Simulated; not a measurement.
## HfB2/SiC/Mg: conductance for both polarities

Wanted: the change of resistance of HfB2/SiC/Mg with the barrier's polarity. The lower electrode is HfB2 AlB2(0001), the upper one Mg hcp(0001); the barrier is SiC zinc blende(111) (whole bilayers). In the first transport cell, after relaxation, the nearest pair of electrode and barrier is Hf–C at 2.19 Å, along the normal, at the lower face and Mg–Si at 3.02 Å, at a slant, at the upper one. All share a net of side 3.15 Å, which strains the lower electrode by +0.0 %, the upper one by -1.2 % and the barrier by +1.7 %, against typed lattice constants near PBE's. The first steps treat the bulk electrodes alone.

Calculated with an electronic-structure code; PBE DFT, plane waves, PAW files, in the first sound run; inputs show where later runs differ.

## 1. Starting point

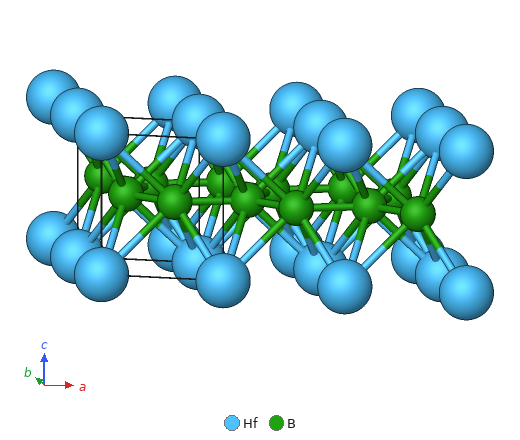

The cell as given, slightly off an axis (hafnium blue, boron green). 3×2×1 cells are drawn. Some periodic images of atoms are drawn too.

## 2. The strained electrode, 3 atoms, electrode HfB2 AlB2(0001)

The electrode is held to the junction's net and relaxed along the normal; its spacing is used for the ideal lead layers.

input.yaml

```yaml
crystal:
  lattice:
    - [3.15, 0.0, 0.0]
    - [-1.575, 2.7279800219, 0.0]
    - [0.0, 0.0, 3.49]
  atoms:
    - { symbol: Hf, position: [0.0, 0.0, 0.0] }
    - { symbol: B, position: [0.3333333333, 0.6666666667, 0.5] }
    - { symbol: B, position: [0.6666666667, 0.3333333333, 0.5] }
kpoints:
  mp_grid: { grid: [12, 12, 9] }
scf:
  occupations: { method: fermi_dirac, width: 0.1 }
  max_iter: 150
hamiltonian:
  xc: pbe
relax:
  f_tol: 0.01
  max_steps: 40
  cell: { fix: [a, b, angles] }
```

Run with:

```bash
dft run input.yaml --threads 4 --pin off --max-ram 10240MiB --backend cpu --events-out ev --progress --plain --runs-dir out
```

Numbers of over 12 decimals in the logs are rounded to 6 here.

Log:

```text
Engine: dft, aarch64-unknown-linux-gnu
Pseudopotentials: kind: paw
Pseudopotential: Hf, paw, valence charge 26, recommended cutoff 420 eV (normal), Hf.paw
Pseudopotential: B, paw, valence charge 3, recommended cutoff 420 eV (normal), B.paw
Functional definition: PBE
  parameter kappa = 0.804
  parameter beta = 0.066725
  exchange = pbe_x(kappa = kappa, mu = beta*pi^2/3)
  correlation = pbe_c(beta = beta)
Crystal: 3 atoms, lattice volume = 29.990 Å³
Basis set: ecut = 420 eV, 563 PW (Γ), exchange–correlation on 48×48×48 points (8 copies of the dense FFT grid, shifted against one another)
Bands: 20, of which v1, the nominal top of the filled ones, is band 16 counted from 1 (15 counted from 0)
Symmetry: 24 space group operations
Space group: P6/mmm (ITA 191), of the structure as read, at distance tolerance 3.1e-5 Å
k-points: 95 of 1296
Non-local potential: Hf, projectors of the file, l = 0: 3, l = 1: 2, l = 2: 2, l = 3: 3
Non-local potential: B, projectors of the file, l = 0: 2, l = 1: 2, l = 2: 1
PAW form: soft (Blöchl's): semilocal exchange-correlation on the pseudo side does not see the compensation charge
PAW one-centre angular grid: Hf, 590 points (default); XC on 64 Gauss nodes
PAW one-centre angular grid: B, 110 points (default); XC on 64 Gauss nodes
Initial density: superposition of atomic densities (neutral atoms: chi_scale 0, normalization atom), corrected by the library's trained network
Initial wavefunctions: pseudopotential atomic-orbital guess
Functional: x = pbe(κ = 0.804, μ = 0.219515), c = pbe(β = 0.066725)
SCF iter   1: F=—  HF=-16036.221709 eV  |F-HF|=—  |Δ(HF+E_count)|=         —  Δρ=1.76e-3  dr2=1.39e-3  ethr=1.77e-3  ⟨swp⟩=4.0  Hψ=7370  notcnv=0
preconditioner: auto → none  [metal: Δε(μ)=0.162 eV  Ē_g=17.427 eV  σ=0.100 eV  W_gap=0.38  n_scr=8 (ndim 8)  ℏωp=37.1 eV  f_vac=0.000  D(μ)=0.22/eV (n_scr^D=0)  sad-step TF]
SCF iter   2: F=—  HF=-16036.221406 eV  |F-HF|=—  |Δ(HF+E_count)|=   3.03e-4  Δρ=1.02e-3  dr2=5.61e-4  ethr=4.34e-6  ⟨swp⟩=2.0  Hψ=3290  notcnv=0
SCF iter   3: F=—  HF=-16036.221294 eV  |F-HF|=—  |Δ(HF+E_count)|=   1.11e-4  Δρ=5.23e-4  dr2=1.31e-4  ethr=1.75e-6  ⟨swp⟩=2.0  Hψ=3039  notcnv=0
SCF iter   4: F=—  HF=-16036.221222 eV  |F-HF|=—  |Δ(HF+E_count)|=   7.20e-5  Δρ=6.53e-5  dr2=1.52e-6  ethr=4.10e-7  ⟨swp⟩=2.0  Hψ=3424  notcnv=0
SCF iter   5: F=—  HF=-16036.221241 eV  |F-HF|=—  |Δ(HF+E_count)|=   1.85e-5  Δρ=1.65e-5  dr2=5.39e-8  ethr=4.76e-9  ⟨swp⟩=2.0  Hψ=3074  notcnv=0
SCF iter   6: F=-16036.221241 eV  HF=-16036.221241 eV  |F-HF|=3.99e-9  |Δ(HF+E_count)|=   6.04e-9  Δρ=4.04e-6  dr2=5.33e-9  ethr=1.68e-10  ⟨swp⟩=2.7  Hψ=7256  notcnv=0
SCF 1 converged in 6 iterations: F = -16036.221241 eV  dr2 = 5.33e-9
  greatest PAW one-centre occupation: 0.998 electrons in one spin orbital (limit 2), on the Hf atom at site 0 (counted from 0), in its partial waves of l = 0
relax step   1: F+E_penalty+E_count = -16036.22124090 eV  Δ(F+E_penalty+E_count) = +0.000e0 eV  max|allowed force component| = 3.701e-17 eV/Å  Δτ_max = 0.0000 Å  P = -0.962 GPa  Ω = 29.990 Å³  fix = [a, b, alpha, beta, gamma]  reactions: a -1.139, b -1.139 GPa  (6 SCF iters, dr2 threshold 1.00e-7 eV, accepted)
Crystal: 3 atoms, lattice volume = 29.918 Å³
Initial density: handed on by an earlier stage of this run
Initial wavefunctions: those handed on with the density
iter 1 solved again at ethr=7.42e-8 eV; its pass at ethr=3.10e-3 eV (dr2=2.37e-5 eV) is discarded
SCF iter   1: F=—  HF=-16036.221343 eV  |F-HF|=—  |Δ(HF+E_count)|=         —  Δρ=2.69e-4  dr2=2.70e-5  ethr=7.42e-8  ⟨swp⟩=2.2  Hψ=10232  notcnv=0
preconditioner: auto → none  [metal: Δε(μ)=0.164 eV  Ē_g=17.439 eV  σ=0.100 eV  W_gap=0.38  n_scr=8 (ndim 8)  ℏωp=37.2 eV  f_vac=0.000  D(μ)=0.22/eV (n_scr^D=0)]
SCF iter   2: F=—  HF=-16036.221354 eV  |F-HF|=—  |Δ(HF+E_count)|=   1.12e-5  Δρ=1.16e-4  dr2=4.49e-6  ethr=7.42e-8  ⟨swp⟩=2.0  Hψ=3391  notcnv=0
SCF iter   3: F=—  HF=-16036.221352 eV  |F-HF|=—  |Δ(HF+E_count)|=   1.24e-6  Δρ=5.71e-5  dr2=4.43e-7  ethr=1.40e-8  ⟨swp⟩=2.0  Hψ=3050  notcnv=0
SCF iter   4: F=-16036.221352 eV  HF=-16036.221352 eV  |F-HF|=2.66e-8  |Δ(HF+E_count)|=   1.42e-8  Δρ=2.00e-5  dr2=6.04e-8  ethr=9.37e-10  ⟨swp⟩=4.2  Hψ=6925  notcnv=0
SCF 2 converged in 4 iterations: F = -16036.221352 eV  dr2 = 6.04e-8
relax step   2: F+E_penalty+E_count = -16036.22135243 eV  Δ(F+E_penalty+E_count) = -1.115e-4 eV  max|allowed force component| = 3.701e-16 eV/Å  Δτ_max = 0.0000 Å  P = -0.414 GPa  Ω = 29.918 Å³  energy of the carried Pulay correction = +8.008e-5 eV  fix = [a, b, alpha, beta, gamma]  reactions: a -0.855, b -0.855 GPa  (4 SCF iters, dr2 threshold 3.00e-7 eV, accepted)
Crystal: 3 atoms, lattice volume = 29.949 Å³
iter 1 solved again at ethr=1.18e-8 eV; its pass at ethr=3.10e-3 eV (dr2=3.78e-6 eV) is discarded
SCF iter   1: F=—  HF=-16036.221347 eV  |F-HF|=—  |Δ(HF+E_count)|=         —  Δρ=1.04e-4  dr2=4.42e-6  ethr=1.18e-8  ⟨swp⟩=2.3  Hψ=10283  notcnv=0
preconditioner: auto → none  [metal: Δε(μ)=0.161 eV  Ē_g=17.440 eV  σ=0.100 eV  W_gap=0.38  n_scr=8 (ndim 8)  ℏωp=37.2 eV  f_vac=0.000  D(μ)=0.22/eV (n_scr^D=0)]
SCF iter   2: F=—  HF=-16036.221364 eV  |F-HF|=—  |Δ(HF+E_count)|=   1.68e-5  Δρ=4.44e-5  dr2=7.76e-7  ethr=1.18e-8  ⟨swp⟩=2.0  Hψ=3425  notcnv=0
SCF iter   3: F=-16036.221363 eV  HF=-16036.221363 eV  |F-HF|=3.07e-8  |Δ(HF+E_count)|=   2.58e-7  Δρ=2.12e-5  dr2=6.51e-8  ethr=9.37e-10  ⟨swp⟩=4.3  Hψ=6900  notcnv=0
SCF 3 converged in 3 iterations: F = -16036.221363 eV  dr2 = 6.51e-8
relax step   3: F+E_penalty+E_count = -16036.22136332 eV  Δ(F+E_penalty+E_count) = -1.088e-5 eV  max|allowed force component| = 3.793e-16 eV/Å  Δτ_max = 0.0000 Å  P = -0.653 GPa  Ω = 29.949 Å³  energy of the carried Pulay correction = +4.516e-5 eV  fix = [a, b, alpha, beta, gamma]  reactions: a -0.979, b -0.979 GPa  (3 SCF iters, dr2 threshold 3.00e-7 eV, accepted)
Initial wavefunctions: pseudopotential atomic-orbital guess (no wavefunctions were taken with the density)
iter 1 solved again at ethr=5.59e-9 eV; its pass at ethr=3.10e-3 eV (dr2=1.79e-6 eV) is discarded
SCF iter   1: F=—  HF=-16036.221296 eV  |F-HF|=—  |Δ(HF+E_count)|=         —  Δρ=2.13e-5  dr2=6.59e-8  ethr=5.59e-9  ⟨swp⟩=3.7  Hψ=13517  notcnv=0
preconditioner: auto → none  [metal: Δε(μ)=0.161 eV  Ē_g=17.439 eV  σ=0.100 eV  W_gap=0.38  n_scr=8 (ndim 8)  ℏωp=37.2 eV  f_vac=0.000  D(μ)=0.22/eV (n_scr^D=0)]
SCF iter   2: F=—  HF=-16036.221314 eV  |F-HF|=—  |Δ(HF+E_count)|=   1.81e-5  Δρ=1.00e-5  dr2=1.81e-8  ethr=2.06e-10  ⟨swp⟩=2.0  Hψ=3423  notcnv=0
SCF iter   3: F=—  HF=-16036.221314 eV  |F-HF|=—  |Δ(HF+E_count)|=  9.30e-10  Δρ=4.48e-6  dr2=3.75e-9  ethr=5.65e-11  ⟨swp⟩=2.0  Hψ=3214  notcnv=0
SCF iter   4: F=—  HF=-16036.221314 eV  |F-HF|=—  |Δ(HF+E_count)|=  6.97e-10  Δρ=7.26e-7  dr2=6.46e-11  ethr=1.17e-11  ⟨swp⟩=2.0  Hψ=3422  notcnv=0
SCF iter   5: F=-16036.221314 eV  HF=-16036.221314 eV  |F-HF|=2.18e-11  |Δ(HF+E_count)|=  2.91e-11  Δρ=2.39e-7  dr2=1.70e-11  ethr=1.00e-12  ⟨swp⟩=5.6  Hψ=8846  notcnv=0
SCF 4 converged in 5 iterations: F = -16036.221314 eV  dr2 = 1.70e-11
relax step   4: F+E_penalty+E_count = -16036.22131426 eV  Δ(F+E_penalty+E_count) = +4.906e-5 eV  max|allowed force component| = 3.793e-16 eV/Å  Δτ_max = 0.0000 Å  P = -0.655 GPa  Ω = 29.949 Å³  fix = [a, b, alpha, beta, gamma]  reactions: a -0.980, b -0.980 GPa  stress off target by 4.36e-3 GPa on what of the cell is left free  SCF on the basis re-selected at this cell (its energy is not comparable with the rows above)  (5 SCF iters)
basis re-selected at this cell: Δ(F+E_penalty+E_count) = +4.906e-5 eV, ΔP = -0.002 GPa vs the last step (what re-selecting the basis moved, of the pressure what is left beyond the Pulay correction that the steps carried, after the strain that the cell walked since its last selection, with what the two solves' SCF thresholds leave and, on support functions, any second-order correction that the steps lacked; it is no m [...]
SCF converged after 5 iterations
Free energy (F): -16036.221314 eV
Harris-Foulkes:  -16036.221314 eV  (|F-HF|=2.18e-11)
Internal energy: -16036.213710 eV  (E = F + TS)
E sigma→0 (E₀):  -16036.217512 eV
Entropy (-TS):   -0.007604 eV (-2.535 meV/atom)
Fermi energy:    20.422213 eV
--- Per-component energies (eV) ---
  E_band       = 122.994205
  E_kinetic    = 525.165461
  E_local      = -5295.998200  (includes V_loc(G=0)·N_el)
  E_nonlocal   = -1221.922815
  E_hartree    = 2522.548950
  E_xc         = -366.763995
  E_vxc        = -345.976589  (∫ρ·V_xc dr)
  E_paw        = -7085.296741  (= ΣΔE_a)
  E_vpaw       = 1416.628502  (= ΣTr[D̂ρ^β])
  E_aug_tail   = -0.000007  (compensation charges beyond the density's cutoff)
  E_ewald      = -5113.946363
  E_smearing   = -0.007604  (= −TS)
  E_closure    = -0.000000  (closes the sum)
  Σ components = -16036.221314   (vs F -16036.221314, Δ=0.00e0)
--- Forces (eV/Å), atoms counted from 1 ---
  atom   1  Hf     0.00000000     0.00000000     0.00000000
  atom   2  B     -0.00000000    -0.00000000    -0.00000000
  atom   3  B      0.00000000     0.00000000     0.00000000
  max |Σ_I F_I| component: 3.70e-17 eV/Å
--- Stress (GPa, compression-positive) ---
       -0.980466      -0.000000       0.000000
       -0.000000      -0.980466       0.000000
        0.000000       0.000000      -0.004362
  P = ⅓ Tr σ = -0.6551 GPa (-6.551 kbar)
--- Relaxed structure (3 steps of the walk, 3 accepted, 1 SCFs on fresh bases) ---
  F+E_penalty+E_count = -16036.22131426 eV   max|allowed force component| = 3.793e-16 eV/Å   (the final SCF, on the basis selected at the relaxed cell)
  cell:  # Å, volume = 29.9495 Å³
    - [3.150000, 0, 0]
    - [-1.575000, 2.727980, 0]
    - [0, 0, 3.485281]
  atoms:
    - { symbol: Hf, position: [0, 0, 0] }
    - { symbol: B, position: [0.333333, 0.666667, 0.500000] }
    - { symbol: B, position: [0.666667, 0.333333, 0.500000] }
```

Elapsed: 3 s, on 4 threads of Arm Neoverse V1, shared host; peak memory 0.38 GiB.

Relaxation path:

| step | energy less that of the first step (eV) | largest force component (eV/Å) | pressure (GPa) | volume (Å³) |
| --- | --- | --- | --- | --- |
| 1 | 0.0000 | 0.0000 | -0.96 | 29.99 |
| 2 | -0.0001 | 0.0000 | -0.41 | 29.92 |
| 3 | -0.0001 | 0.0000 | -0.65 | 29.95 |
| 4* | -0.0001 | 0.0000 | -0.66 | 29.95 |

Relaxation steps marked * repeat the geometry before them on a plane-wave basis chosen anew for their cell, so energy and pressure can jump there.

Forces are held to the 24 operations that the run works with; a distortion that breaks them can't arise in this run.

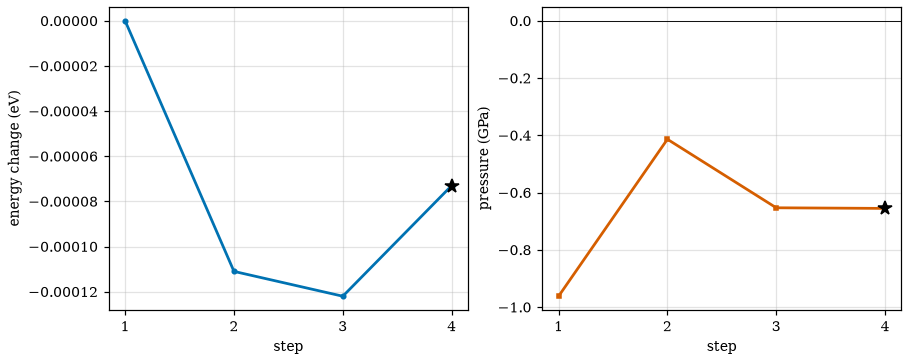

Energy and pressure along the relaxation. Stars mark steps on a basis chosen anew.

| conventional cell, symmetrised | before | after | change |
| --- | --- | --- | --- |
| a (Å) | 3.150 | 3.150 | -0.0 % |
| b (Å) | 3.150 | 3.150 | -0.0 % |
| c (Å) | 3.490 | 3.485 | -0.1 % |
| volume (Å³/atom) | 10.00 | 9.98 | -0.1 % |

The relaxed structure:

```xyz
3
Lattice="3.1500 0.0000 0.0000 -1.5750 2.7280 0.0000 0.0000 0.0000 3.4853" Properties=species:S:1:pos:R:3 pbc="T T T"
Hf    0.0000    0.0000    0.0000
B     0.0000    1.8187    1.7426
B     1.5750    0.9093    1.7426
```

Numbers from this step:

```
free energy  : -16036.2213 eV
Fermi energy : 20.42 eV
pressure     : -0.6551 GPa
```

## 3. Layer spacing of the electrode, 2 atoms, electrode Mg hcp(0001)

System of this step: Mg. The structure is hexagonal, space group P6_3/mmc (No. 194). Conventional cell: a = 3.150 Å, b = 3.150 Å, c = 5.236 Å, α = 90.00°, β = 90.00°, γ = 120.00°. Nearest to Mg lie 12 Mg at 3.15 to 3.19 Å.

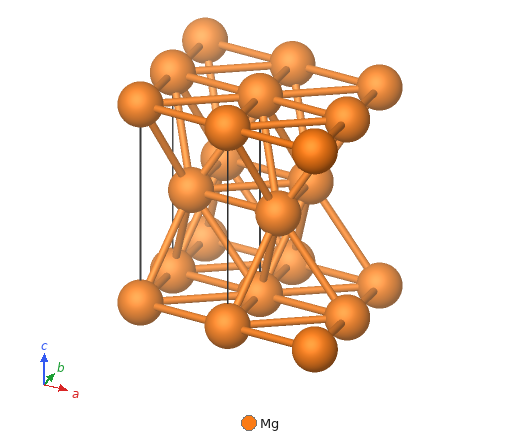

The cell of this step (magnesium orange). 2×2×1 cells are drawn. Some periodic images of atoms are drawn too.

The electrode is held to the junction's net and relaxed along the normal; its spacing is used for the ideal lead layers.

input.yaml, the sections that differ from step 2:

```yaml
crystal:
  lattice:
    - [3.15, 0.0, 0.0]
    - [-1.575, 2.7279800219, 0.0]
    - [0.0, 0.0, 5.2355548589]
  atoms:
    - { symbol: Mg, position: [0.0, 0.0, 0.0] }
    - { symbol: Mg, position: [0.3333333333, 0.6666666667, 0.5] }
kpoints:
  mp_grid: { grid: [12, 12, 6] }
# scf, hamiltonian, relax: as in step 2
```

Log:

```text
[...]
Crystal: 2 atoms, lattice volume = 44.990 Å³
Basis set: ecut = 420 eV, 881 PW (Γ), exchange–correlation on 48×48×72 points (8 copies of the dense FFT grid, shifted against one another)
Bands: 14, of which v1, the nominal top of the filled ones, is band 10 counted from 1 (9 counted from 0)
Symmetry: 24 space group operations
[...]
k-points: 76 of 864
[...]
SCF iter   1: F=—  HF=-3847.614069 eV  |F-HF|=—  |Δ(HF+E_count)|=         —  Δρ=7.71e-4  dr2=2.95e-4  ethr=1.77e-3  ⟨swp⟩=5.0  Hψ=5338  notcnv=0
[...]
SCF iter   6: F=-3847.613744 eV  HF=-3847.613744 eV  |F-HF|=1.57e-9  |Δ(HF+E_count)|=   6.31e-9  Δρ=2.65e-6  dr2=1.53e-9  ethr=3.97e-11  ⟨swp⟩=1.9  Hψ=3340  notcnv=0
SCF 1 converged in 6 iterations: F = -3847.613744 eV  dr2 = 1.53e-9
[...]
relax step   1: F+E_penalty+E_count = -3847.61374448 eV  Δ(F+E_penalty+E_count) = +0.000e0 eV  max|allowed force component| = 2.313e-18 eV/Å  Δτ_max = 0.0000 Å  P = +0.810 GPa  Ω = 44.990 Å³  fix = [a, b, alpha, beta, gamma]  reactions: a +1.568, b +1.568 GPa  (6 SCF iters, dr2 threshold 1.00e-7 eV, accepted)
Crystal: 2 atoms, lattice volume = 44.692 Å³
[...]
SCF iter   3: F=-3847.614564 eV  HF=-3847.614564 eV  |F-HF|=5.23e-10  |Δ(HF+E_count)|=   1.24e-6  Δρ=2.30e-6  dr2=2.12e-9  ethr=1.00e-9  ⟨swp⟩=3.7  Hψ=4122  notcnv=0
SCF 2 converged in 3 iterations: F = -3847.614564 eV  dr2 = 2.12e-9
relax step   2: F+E_penalty+E_count = -3847.61456423 eV  Δ(F+E_penalty+E_count) = -8.198e-4 eV  max|allowed force component| = 4.857e-17 eV/Å  Δτ_max = 0.0000 Å  P = +1.058 GPa  Ω = 44.692 Å³  energy of the carried Pulay correction = +6.166e-6 eV  fix = [a, b, alpha, beta, gamma]  reactions: a +1.667, b +1.667 GPa  (3 SCF iters, dr2 threshold 2.00e-7 eV, accepted)
Crystal: 2 atoms, lattice volume = 44.603 Å³
[...]
SCF iter   3: F=-3847.614608 eV  HF=-3847.614608 eV  |F-HF|=5.00e-11  |Δ(HF+E_count)|=   1.18e-7  Δρ=8.94e-7  dr2=3.35e-10  ethr=3.27e-10  ⟨swp⟩=4.1  Hψ=3111  notcnv=0
SCF 3 converged in 3 iterations: F = -3847.614608 eV  dr2 = 3.35e-10
relax step   3: F+E_penalty+E_count = -3847.61460843 eV  Δ(F+E_penalty+E_count) = -4.419e-5 eV  max|allowed force component| = 4.395e-17 eV/Å  Δτ_max = 0.0000 Å  P = +1.134 GPa  Ω = 44.603 Å³  energy of the carried Pulay correction = +8.011e-6 eV  fix = [a, b, alpha, beta, gamma]  reactions: a +1.697, b +1.697 GPa  (3 SCF iters, dr2 threshold 6.54e-8 eV, accepted)
[...]
SCF iter   4: F=-3847.614600 eV  HF=-3847.614600 eV  |F-HF|=2.73e-12  |Δ(HF+E_count)|=  8.41e-11  Δρ=8.52e-8  dr2=5.20e-13  ethr=1.00e-12  ⟨swp⟩=5.0  Hψ=3880  notcnv=0
SCF 4 converged in 4 iterations: F = -3847.614600 eV  dr2 = 5.20e-13
relax step   4: F+E_penalty+E_count = -3847.61459956 eV  Δ(F+E_penalty+E_count) = +8.871e-6 eV  max|allowed force component| = 6.476e-17 eV/Å  Δτ_max = 0.0000 Å  P = +1.134 GPa  Ω = 44.603 Å³  fix = [a, b, alpha, beta, gamma]  reactions: a +1.697, b +1.697 GPa  stress off target by 9.47e-3 GPa on what of the cell is left free  SCF on the basis re-selected at this cell (its energy is not comparable with the rows above)  (4 SCF iters)
[...]
SCF converged after 4 iterations
Free energy (F): -3847.614600 eV
[...]
Internal energy: -3847.587768 eV  (E = F + TS)
E sigma→0 (E₀):  -3847.601184 eV
Entropy (-TS):   -0.026831 eV (-13.416 meV/atom)
Fermi energy:    5.876049 eV
[...]
--- Stress (GPa, compression-positive) ---
        1.696605       0.000000      -0.000000
        0.000000       1.696605       0.000000
       -0.000000       0.000000       0.009471
  P = ⅓ Tr σ = 1.1342 GPa (11.342 kbar)
--- Relaxed structure (3 steps of the walk, 3 accepted, 1 SCFs on fresh bases) ---
[...]
cell:  # Å, volume = 44.6032 Å³
    - [3.150000, 0, 0.0]
    - [-1.575000, 2.727980, 0.0]
    - [0.0, 0.0, 5.190566]
  atoms:
    - { symbol: Mg, position: [9.25185853962003e-18, -5.08852219630634e-17, 0.0] }
    - { symbol: Mg, position: [0.333333, 0.666667, 0.5] }
```

Elapsed: 2 s, on 4 threads; peak memory 0.33 GiB; 7.1 s of CPU time.

Step by step:

| step | energy less that of the first step (eV) | largest force component (eV/Å) | pressure (GPa) | volume (Å³) |
| --- | --- | --- | --- | --- |
| 1 | 0.0000 | 0.0000 | 0.81 | 44.99 |
| 2 | -0.0008 | 0.0000 | 1.06 | 44.69 |
| 3 | -0.0009 | 0.0000 | 1.13 | 44.60 |
| 4* | -0.0009 | 0.0000 | 1.13 | 44.60 |

Relaxation steps marked * repeat the geometry before them on a plane-wave basis chosen anew for their cell, so energy and pressure can jump there.

The run keeps the 24 symmetry operations that it works with, so distortions that break them were not tested.

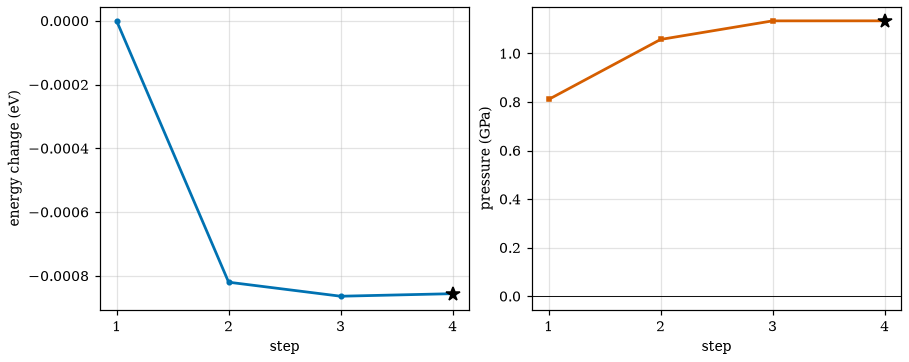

Energy and pressure along the relaxation. Stars mark steps on a basis chosen anew.

| conventional cell, symmetrised | before | after | change |
| --- | --- | --- | --- |
| a (Å) | 3.150 | 3.150 | -0.0 % |
| b (Å) | 3.150 | 3.150 | -0.0 % |
| c (Å) | 5.236 | 5.191 | -0.9 % |
| volume (Å³/atom) | 22.49 | 22.30 | -0.9 % |

Final coordinates:

```xyz
2
Lattice="3.1500 0.0000 0.0000 -1.5750 2.7280 0.0000 0.0000 0.0000 5.1906" Properties=species:S:1:pos:R:3 pbc="T T T"
Mg    0.0000    0.0000    0.0000
Mg    0.0000    1.8187    2.5953
```

This step gave:

| Property | Result |
| --- | --- |
| free energy | -3847.6146 eV |
| Fermi energy | 5.876 eV |
| pressure | 1.134 GPa |

The cell shrank by 0.9 % in volume.

(Continued in part 2 of 7.)

[Logs are printed without paths, hosts, clocks, repeated set-up lines and the standing remarks that a program may print on its own settings, such as how far it seeks lower states.]

[Hosts, paths, dates, database ids (printed as entryN), source tags and the programs' standing remarks are cut or masked in the printed files.]
